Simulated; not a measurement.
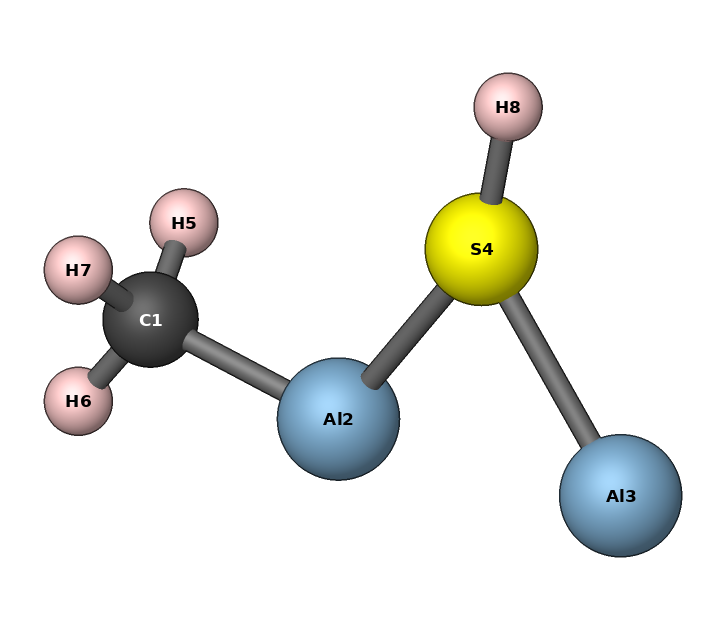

The questions are on Mulliken charges. The computed structure is the end point of a PBE-D4/def2-SVP optimisation. No frequency run is at hand to confirm it as a minimum. Method: RKS PBE-D4/def2-SVP.

Which atom carries the highest charge (most positive or least negative)?

Al2 (0.25 e).

And the lowest?

S4 (−0.38 e).

Give the Mulliken charges atom by atom.

```tsv
atom	value (e)
C1	−0.37
Al2	0.25
Al3	0.21
S4	−0.38
H5	0.06
H6	0.06
H7	0.07
H8	0.09
```

Mulliken values depend strongly on the basis set and can even reverse the polarity of a bond.

Timing: the run behind this (8 atoms in its input) took 15 s (wall time) on 2 threads of Arm Neoverse V1. The host was shared, so the time is rough. The program was a development build.
